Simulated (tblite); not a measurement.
Geometry relaxation, with input and output: C$_{6}$H$_{18}$F$_{2}$O$_{12}$Si$_{8}$ (part 1 of 2)

System: C$_{6}$H$_{18}$F$_{2}$O$_{12}$Si$_{8}$.
Method: GFN2-xTB geometry optimisation, gas phase (tblite 0.8.0).

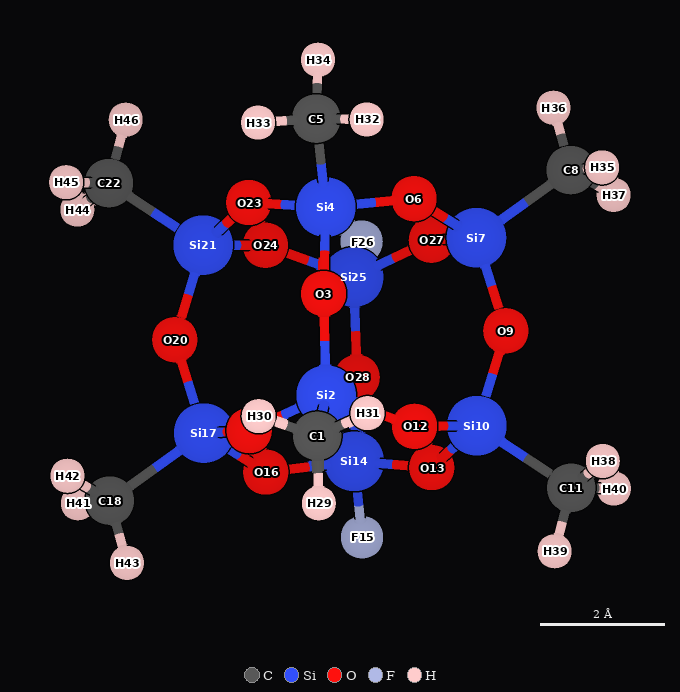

Fig. 1: The structure as given in the input (ball-and-stick view, seen at a tilt; atoms are numbered from 1 in the order of the input). Bond lengths as drawn: C–H 1.09 to 1.10 Å, C–Si 1.88 to 1.89 Å, F–Si 1.60 Å and O–Si 1.63 to 1.65 Å.

Summary:

- outcome: converged
- total energy: −2601.7815 eV
- HOMO: −11.45 eV
- LUMO: −4.27 eV
- point group: C2v
- dipole moment: 5.60 D
- hardware: 2 CPU threads, shared host
- wall time: 1.7 s (CPU time 2.3 s)
- peak memory: 0.18 GiB

Input:
```
{"job": {"kind": "relax", "xc": "GFN2-xTB", "basis": "xTB"}, "charge": 0, "multiplicity": 1}
C     -2.829600    -2.021000     2.308100
Si    -1.615500    -1.171400     1.148400
O     -0.625900    -0.205600     2.049800
Si     0.625300     0.860800     2.040100
C      0.946700     1.410400     3.818600
O      1.982000     0.131100     1.465400
Si     2.706700    -0.621600     0.193900
C      4.463200    -1.089100     0.696700
O      1.890200    -1.999500    -0.190400
Si     0.463100    -2.656700    -0.693100
C      0.676100    -4.523200    -0.812100
O     -0.731700    -2.332700     0.387600
O      0.064500    -2.077500    -2.174500
Si    -0.292700    -0.737600    -3.045000
F     -0.582200    -1.213600    -4.545200
O     -1.667800    -0.021400    -2.503300
Si    -2.385700     0.728400    -1.236800
C     -4.142800     1.190800    -1.728600
O     -2.456300    -0.281300     0.061500
O     -1.564900     2.101300    -0.845300
Si    -0.147600     2.762800    -0.344300
C     -0.360900     4.625900    -0.222700
O      0.262100     2.183700     1.146000
O      1.040100     2.432000    -1.432300
Si     1.900600     1.256600    -2.167700
F      2.941700     1.980300    -3.138700
O      2.778700     0.382400    -1.101500
O      0.955900     0.308600    -3.104000
H     -3.503600    -2.674700     1.743800
H     -3.440000    -1.276300     2.839600
H     -2.301900    -2.622200     3.051900
H      1.195700     0.555400     4.447000
H      0.060500     1.900000     4.229100
H      1.782400     2.118700     3.853100
H      4.447900    -1.760900     1.555800
H      5.035200    -0.197400     0.956800
H      4.969000    -1.599500    -0.132700
H      0.947600    -4.935900     0.162700
H     -0.249700    -4.997800    -1.143100
H      1.463800    -4.771500    -1.521500
H     -4.133000     1.866500    -2.584800
H     -4.643700     1.692100    -0.896100
H     -4.711300     0.303200    -1.997300
H     -0.628900     5.043900    -1.197100
H     -1.152700     4.874900     0.495600
H      0.567200     5.097900     0.106700
```

The first line tells a small driver script what to run in tblite; the rest is the geometry in Å.

Command:
```bash
OMP_NUM_THREADS=2 python <driver script> task.json out
```

The program's output:
```
step      E/eV     max force
  0   -2601.43916    1.060
  1   -2601.57343    0.602
  2   -2601.66586    0.486
  3   -2601.73464    0.429
  4   -2601.75438    0.171
  5   -2601.76101    0.138
  6   -2601.76702    0.133
  7   -2601.77233    0.124
  8   -2601.77534    0.091
  9   -2601.77695    0.089
 10   -2601.77818    0.080
 11   -2601.77929    0.062
 12   -2601.78017    0.053
 13   -2601.78079    0.041
 14   -2601.78117    0.030
 15   -2601.78140    0.025
 16   -2601.78153    0.016
```

Trajectory as extended XYZ (Å, eV, eV/Å), 11 of the 17 frames kept, from step=0 to step=16:
```
46
Properties=species:S:1:pos:R:3:forces:R:3 step=0 energy=-2601.43916
C    -2.8296   -2.0210    2.3081   -0.3250   0.0290   0.1710
Si   -1.6155   -1.1714    1.1484    0.7080   0.3310  -0.1980
O    -0.6259   -0.2056    2.0498    0.0180  -0.0100  -0.5250
Si    0.6253    0.8608    2.0401   -0.1170  -0.3820  -0.4320
C     0.9467    1.4104    3.8186    0.0850   0.1540  -0.0070
O     1.9820    0.1311    1.4654   -0.1770  -0.0620  -0.4810
Si    2.7067   -0.6216    0.1939   -0.7220  -0.0890   0.2280
C     4.4632   -1.0891    0.6967    0.0940  -0.0860  -0.1860
O     1.8902   -1.9995   -0.1904   -0.3740   0.3950  -0.1310
Si    0.4631   -2.6567   -0.6931    0.0670   0.6370   0.4640
C     0.6761   -4.5232   -0.8121   -0.0280  -0.1130   0.0610
O    -0.7317   -2.3327    0.3876    0.2120   0.3780  -0.2480
O     0.0645   -2.0775   -2.1745   -0.1590   0.8730  -0.4060
Si   -0.2927   -0.7376   -3.0450   -0.2650   0.0390   1.0250
F    -0.5822   -1.2136   -4.5452    0.1140   0.1600   0.4610
O    -1.6678   -0.0214   -2.5033    0.9450  -0.3960  -0.2230
Si   -2.3857    0.7284   -1.2368    0.5370  -0.0490   0.5340
C    -4.1428    1.1908   -1.7286   -0.0360   0.1410   0.0440
O    -2.4563   -0.2813    0.0615    0.3550   0.2080  -0.3100
O    -1.5649    2.1013   -0.8453    0.2670  -0.4030   0.0150
Si   -0.1476    2.7628   -0.3443   -0.0510  -0.7940   0.3020
C    -0.3609    4.6259   -0.2227   -0.1030   0.2400   0.0420
O     0.2621    2.1837    1.1460   -0.1060  -0.1270  -0.6100
O     1.0401    2.4320   -1.4323    0.2580  -0.6530  -0.2130
Si    1.9006    1.2566   -2.1677   -0.4350  -0.3010   0.8290
F     2.9417    1.9803   -3.1387   -0.2600  -0.1840   0.2070
O     2.7787    0.3824   -1.1015   -0.6140   0.3830  -0.5010
O     0.9559    0.3086   -3.1040   -0.1040  -0.0390   0.3580
H    -3.5036   -2.6747    1.7438    0.2030   0.1920   0.2660
H    -3.4400   -1.2763    2.8396    0.2430  -0.3840  -0.2120
H    -2.3019   -2.6222    3.0519   -0.1940   0.1330  -0.1900
H     1.1957    0.5554    4.4470   -0.0570   0.2120  -0.0780
H     0.0605    1.9000    4.2291    0.2810  -0.1220  -0.0350
H     1.7824    2.1187    3.8531   -0.3140  -0.2410   0.0630
H     4.4479   -1.7609    1.5558    0.0750   0.1620  -0.1870
H     5.0352   -0.1974    0.9568   -0.0550  -0.2550  -0.0400
H     4.9690   -1.5995   -0.1327   -0.1090   0.1990   0.3680
H     0.9476   -4.9359    0.1627   -0.0770   0.0430  -0.2860
H    -0.2497   -4.9978   -1.1431    0.2520   0.0570   0.0830
H     1.4638   -4.7715   -1.5215   -0.1320  -0.0400   0.1130
H    -4.1330    1.8665   -2.5848   -0.0840  -0.1320   0.1800
H    -4.6437    1.6921   -0.8961    0.0540  -0.1410  -0.2890
H    -4.7113    0.3032   -1.9973    0.0090   0.1610   0.0360
H    -0.6289    5.0439   -1.1971    0.0520  -0.0460   0.3190
H    -1.1527    4.8749    0.4956    0.3310  -0.0250  -0.3130
H     0.5672    5.0979    0.1067   -0.2660  -0.0510  -0.0690
46
Properties=species:S:1:pos:R:3:forces:R:3 step=2 energy=-2601.66586
C    -2.8334   -2.0182    2.3089    0.3520   0.1300  -0.2690
Si   -1.5960   -1.1621    1.1410   -0.1200  -0.0410  -0.0570
O    -0.6233   -0.2044    2.0304    0.1160   0.0900  -0.2120
Si    0.6220    0.8506    2.0252    0.0190   0.0700  -0.0610
C     0.9476    1.4119    3.8135   -0.0930  -0.1700  -0.3090
O     1.9723    0.1303    1.4491   -0.2170   0.0360  -0.1570
Si    2.6860   -0.6216    0.1948    0.0720   0.1160  -0.2180
C     4.4601   -1.0897    0.6913   -0.3560   0.1200  -0.0160
O     1.8761   -1.9836   -0.1948   -0.1720   0.2360  -0.0470
Si    0.4642   -2.6358   -0.6858   -0.0660   0.0240  -0.2740
C     0.6753   -4.5207   -0.8106   -0.0050   0.3590  -0.0210
O    -0.7248   -2.3166    0.3796    0.0790   0.2600  -0.0830
O     0.0623   -2.0534   -2.1775    0.1300  -0.0480   0.4210
Si   -0.2958   -0.7322   -3.0168    0.2690   0.1650   0.0100
F    -0.5770   -1.2062   -4.5232    0.1080   0.1510   0.4430
O    -1.6420   -0.0292   -2.5024   -0.1370   0.2280   0.3880
Si   -2.3669    0.7253   -1.2264    0.0620  -0.0900  -0.2260
C    -4.1387    1.1925   -1.7267    0.3160  -0.1370   0.0410
O    -2.4403   -0.2765    0.0536    0.3120  -0.0450   0.0210
O    -1.5540    2.0856   -0.8443    0.1970  -0.2000   0.0210
Si   -0.1465    2.7397   -0.3405    0.0920   0.0660  -0.2050
C    -0.3622    4.6262   -0.2224    0.1120  -0.4200  -0.0630
O     0.2598    2.1733    1.1282    0.0350  -0.3490  -0.0400
O     1.0423    2.4122   -1.4332   -0.2470  -0.0680   0.2340
Si    1.8844    1.2452   -2.1488   -0.1800  -0.1420  -0.1140
F     2.9282    1.9708   -3.1274   -0.3270  -0.2290   0.2780
O     2.7585    0.3879   -1.1088   -0.1540  -0.2540   0.3090
O     0.9512    0.3067   -3.0882   -0.0830  -0.0420   0.2260
H    -3.4976   -2.6689    1.7526   -0.0120  -0.0060   0.0190
H    -3.4336   -1.2878    2.8339   -0.0540   0.0350   0.0380
H    -2.3090   -2.6178    3.0456   -0.0400   0.0100  -0.0210
H     1.1937    0.5632    4.4443   -0.0150   0.0520  -0.0270
H     0.0699    1.8962    4.2283    0.0380  -0.0060   0.0010
H     1.7730    2.1118    3.8555    0.0070   0.0200   0.0060
H     4.4509   -1.7553    1.5492    0.0200   0.0360  -0.0460
H     5.0335   -0.2065    0.9553   -0.0150  -0.0560  -0.0220
H     4.9666   -1.5937   -0.1217    0.0420  -0.0110  -0.0230
H     0.9452   -4.9354    0.1539   -0.0060  -0.0220  -0.0100
H    -0.2417   -4.9964   -1.1405    0.0220   0.0110   0.0090
H     1.4591   -4.7730   -1.5175   -0.0340  -0.0090   0.0240
H    -4.1361    1.8626   -2.5791   -0.0170  -0.0010   0.0150
H    -4.6431    1.6880   -0.9052   -0.0290   0.0010  -0.0230
H    -4.7109    0.3095   -1.9958    0.0240   0.0640   0.0240
H    -0.6276    5.0431   -1.1870   -0.0160   0.0210   0.0120
H    -1.1427    4.8751    0.4860   -0.0100   0.0330   0.0000
H     0.5584    5.0968    0.1046   -0.0240   0.0130   0.0040
46
Properties=species:S:1:pos:R:3:forces:R:3 step=3 energy=-2601.73464
C    -2.8266   -2.0136    2.3026    0.2800   0.1000  -0.2140
Si   -1.5892   -1.1585    1.1359   -0.2460  -0.0950   0.0240
O    -0.6191   -0.2015    2.0154    0.0530   0.0510  -0.0370
Si    0.6209    0.8472    2.0163    0.0520   0.1380   0.0930
C     0.9457    1.4085    3.8033   -0.0660  -0.1240  -0.2060
O     1.9622    0.1308    1.4371   -0.0780   0.0220  -0.0490
Si    2.6775   -0.6188    0.1900    0.2230   0.0710  -0.0930
C     4.4498   -1.0870    0.6882   -0.2380   0.0870  -0.0030
O     1.8648   -1.9699   -0.1982   -0.0510   0.0890  -0.0310
Si    0.4631   -2.6249   -0.6889   -0.0540  -0.2060  -0.1920
C     0.6748   -4.5106   -0.8104   -0.0010   0.2560  -0.0260
O    -0.7193   -2.3021    0.3735    0.0390   0.0920  -0.0440
O     0.0644   -2.0426   -2.1687    0.1210  -0.1900   0.3000
Si   -0.2907   -0.7255   -3.0022    0.1570   0.0580  -0.0070
F    -0.5717   -1.1987   -4.5013    0.0660   0.0760   0.1960
O    -1.6325   -0.0275   -2.4924   -0.2630   0.2240   0.2530
Si   -2.3561    0.7215   -1.2267   -0.1720  -0.0240  -0.1820
C    -4.1289    1.1900   -1.7247    0.2100  -0.1020   0.0210
O    -2.4246   -0.2751    0.0501    0.1500  -0.0600   0.0370
O    -1.5437    2.0729   -0.8433    0.1100  -0.0540  -0.0030
Si   -0.1438    2.7298   -0.3436    0.0180   0.2450  -0.1070
C    -0.3600    4.6160   -0.2238    0.0890  -0.3240  -0.0510
O     0.2595    2.1595    1.1182    0.0340  -0.1820   0.0260
O     1.0373    2.4006   -1.4280   -0.1780   0.0690   0.1490
Si    1.8718    1.2360   -2.1419   -0.0340  -0.0290  -0.0210
F     2.9134    1.9604   -3.1149   -0.1980  -0.1410   0.1490
O     2.7445    0.3844   -1.1049    0.0010  -0.2090   0.2300
O     0.9468    0.3048   -3.0749   -0.0010  -0.0080  -0.0150
H    -3.4950   -2.6661    1.7574   -0.0340  -0.0390  -0.0870
H    -3.4317   -1.2926    2.8321   -0.0580   0.1330   0.0420
H    -2.3134   -2.6154    3.0420    0.0670  -0.0240   0.0240
H     1.1923    0.5683    4.4423   -0.0010  -0.0510  -0.0340
H     0.0756    1.8941    4.2279   -0.0600   0.0150  -0.0320
H     1.7685    2.1088    3.8569    0.0660   0.0520  -0.0590
H     4.4529   -1.7516    1.5447   -0.0550  -0.0110   0.0140
H     5.0323   -0.2123    0.9539   -0.0330   0.0500  -0.0160
H     4.9664   -1.5911   -0.1169    0.0120  -0.0370  -0.1080
H     0.9439   -4.9357    0.1492    0.0050   0.0330   0.0470
H    -0.2372   -4.9953   -1.1389   -0.0420   0.0480  -0.0110
H     1.4559   -4.7740   -1.5150    0.0080   0.0410  -0.0150
H    -4.1381    1.8606   -2.5759    0.0470   0.0170  -0.0210
H    -4.6434    1.6860   -0.9103    0.0230   0.0100   0.0440
H    -4.7100    0.3142   -1.9945    0.0530  -0.0140   0.0150
H    -0.6273    5.0432   -1.1816   -0.0200  -0.0120  -0.0810
H    -1.1380    4.8759    0.4812   -0.0710  -0.0270   0.0620
H     0.5535    5.0965    0.1037    0.0670  -0.0180   0.0190
46
Properties=species:S:1:pos:R:3:forces:R:3 step=5 energy=-2601.76101
C    -2.8186   -2.0094    2.2958   -0.0380  -0.0180   0.0290
Si   -1.5911   -1.1588    1.1345    0.0110   0.0000   0.0060
O    -0.6166   -0.1994    2.0077   -0.0150  -0.0030   0.0130
Si    0.6217    0.8486    2.0149    0.0040  -0.0030   0.0110
C     0.9439    1.4050    3.7949    0.0120   0.0190   0.0320
O     1.9565    0.1314    1.4298    0.0200   0.0110   0.0050
Si    2.6787   -0.6171    0.1880    0.0200  -0.0460   0.0580
C     4.4412   -1.0844    0.6863    0.0530  -0.0170  -0.0010
O     1.8582   -1.9613   -0.2011    0.0000   0.0040  -0.0230
Si    0.4621   -2.6263   -0.6920    0.0280  -0.0650   0.0660
C     0.6746   -4.5013   -0.8109    0.0070  -0.0470  -0.0050
O    -0.7157   -2.2934    0.3691   -0.0060  -0.0020  -0.0080
O     0.0680   -2.0416   -2.1599    0.0190  -0.0570  -0.0180
Si   -0.2870   -0.7219   -2.9909   -0.0340   0.0040   0.1340
F    -0.5673   -1.1933   -4.4865    0.0300   0.0270   0.0630
O    -1.6333   -0.0222   -2.4837   -0.0430   0.0230  -0.0220
Si   -2.3570    0.7204   -1.2286   -0.0700   0.0490   0.0550
C    -4.1207    1.1872   -1.7235   -0.0430   0.0180  -0.0120
O    -2.4141   -0.2755    0.0482   -0.0070  -0.0050  -0.0230
O    -1.5361    2.0655   -0.8434    0.0040  -0.0050  -0.0220
Si   -0.1434    2.7312   -0.3453   -0.0430   0.0330   0.0420
C    -0.3574    4.6054   -0.2255   -0.0080   0.0570   0.0000
O     0.2599    2.1499    1.1126    0.0030   0.0150  -0.0230
O     1.0318    2.3969   -1.4231   -0.0160   0.0560   0.0070
Si    1.8646    1.2308   -2.1343   -0.0530  -0.0230   0.1260
F     2.9013    1.9518   -3.1056   -0.0570  -0.0450   0.0310
O     2.7382    0.3789   -1.0996    0.0450  -0.0250   0.0040
O     0.9458    0.3042   -3.0712    0.0330   0.0140  -0.0720
H    -3.4937   -2.6653    1.7565    0.0370   0.0210  -0.0700
H    -3.4311   -1.2911    2.8310    0.0460   0.0580  -0.0460
H    -2.3126   -2.6145    3.0404    0.0740   0.0190  -0.0300
H     1.1915    0.5684    4.4394   -0.0060  -0.0580  -0.0650
H     0.0762    1.8933    4.2256   -0.0420  -0.0110  -0.0730
H     1.7678    2.1083    3.8545    0.0090  -0.0060  -0.0860
H     4.4509   -1.7501    1.5429   -0.0860   0.0020   0.0000
H     5.0297   -0.2130    0.9525   -0.0620   0.0550  -0.0210
H     4.9653   -1.5903   -0.1176   -0.0590   0.0090  -0.0500
H     0.9432   -4.9333    0.1480   -0.0040   0.0810   0.0150
H    -0.2362   -4.9921   -1.1385   -0.0280   0.0820  -0.0080
H     1.4548   -4.7723   -1.5144    0.0110   0.0680  -0.0180
H    -4.1365    1.8597   -2.5747    0.0760  -0.0060  -0.0030
H    -4.6415    1.6848   -0.9115    0.0680  -0.0120   0.0290
H    -4.7072    0.3153   -1.9933    0.0640  -0.0450   0.0090
H    -0.6275    5.0416   -1.1815    0.0070  -0.0690  -0.0360
H    -1.1372    4.8740    0.4802   -0.0020  -0.0860   0.0040
H     0.5533    5.0947    0.1036    0.0390  -0.0700  -0.0030
46
Properties=species:S:1:pos:R:3:forces:R:3 step=6 energy=-2601.76702
C    -2.8173   -2.0088    2.2947   -0.0870  -0.0320   0.0650
Si   -1.5922   -1.1593    1.1346    0.0900   0.0370  -0.0140
O    -0.6164   -0.1990    2.0067   -0.0200  -0.0080   0.0160
Si    0.6223    0.8493    2.0155   -0.0200  -0.0500  -0.0420
C     0.9437    1.4045    3.7937    0.0220   0.0380   0.0550
O     1.9559    0.1319    1.4286    0.0330   0.0070   0.0200
Si    2.6806   -0.6180    0.1891   -0.0630  -0.0530   0.0630
C     4.4404   -1.0841    0.6859    0.0910  -0.0340  -0.0020
O     1.8569   -1.9595   -0.2024    0.0140  -0.0180  -0.0090
Si    0.4626   -2.6296   -0.6912    0.0310   0.0440   0.0910
C     0.6747   -4.5002   -0.8113    0.0090  -0.0970   0.0040
O    -0.7151   -2.2917    0.3680   -0.0150  -0.0230   0.0060
O     0.0697   -2.0440   -2.1578   -0.0120   0.0010  -0.0750
Si   -0.2870   -0.7210   -2.9849   -0.0440   0.0090   0.1260
F    -0.5654   -1.1913   -4.4815    0.0200   0.0200   0.0620
O    -1.6358   -0.0197   -2.4820    0.0280  -0.0300  -0.0640
Si   -2.3602    0.7217   -1.2280    0.0260   0.0340   0.0820
C    -4.1198    1.1869   -1.7236   -0.0820   0.0400  -0.0120
O    -2.4119   -0.2759    0.0473   -0.0410   0.0030  -0.0200
O    -1.5343    2.0640   -0.8441   -0.0250   0.0140  -0.0160
Si   -0.1446    2.7336   -0.3446   -0.0390  -0.0620   0.0490
C    -0.3569    4.6041   -0.2260   -0.0290   0.1210   0.0120
O     0.2602    2.1481    1.1111   -0.0030   0.0460  -0.0150
O     1.0296    2.3984   -1.4215    0.0280   0.0260  -0.0220
Si    1.8618    1.2292   -2.1292   -0.0660  -0.0320   0.1050
F     2.8968    1.9485   -3.1026   -0.0290  -0.0230   0.0190
O     2.7386    0.3763   -1.0977    0.0330   0.0260  -0.0440
O     0.9468    0.3046   -3.0730    0.0070   0.0020  -0.0190
H    -3.4925   -2.6647    1.7538    0.0490   0.0340  -0.0440
H    -3.4298   -1.2885    2.8297    0.0640   0.0200  -0.0600
H    -2.3099   -2.6139    3.0393    0.0520   0.0300  -0.0430
H     1.1912    0.5665    4.4368   -0.0080  -0.0390  -0.0620
H     0.0747    1.8928    4.2229   -0.0220  -0.0180  -0.0670
H     1.7682    2.1082    3.8513   -0.0110  -0.0220  -0.0710
H     4.4478   -1.7498    1.5427   -0.0650   0.0050  -0.0050
H     5.0273   -0.2112    0.9516   -0.0540   0.0390  -0.0190
H     4.9634   -1.5901   -0.1197   -0.0600   0.0190  -0.0210
H     0.9430   -4.9302    0.1485   -0.0020   0.0630   0.0110
H    -0.2371   -4.9889   -1.1387   -0.0230   0.0670  -0.0090
H     1.4549   -4.7698   -1.5149    0.0130   0.0550  -0.0200
H    -4.1337    1.8595   -2.5747    0.0640  -0.0070  -0.0030
H    -4.6389    1.6843   -0.9107    0.0500  -0.0070   0.0230
H    -4.7045    0.3141   -1.9928    0.0480  -0.0450   0.0030
H    -0.6273    5.0392   -1.1829    0.0130  -0.0650  -0.0140
H    -1.1374    4.8709    0.4804    0.0140  -0.0730  -0.0110
H     0.5548    5.0921    0.1036    0.0210  -0.0660  -0.0090
```

Hardware: 2 threads of Arm Neoverse N1. The machine was shared with other jobs.
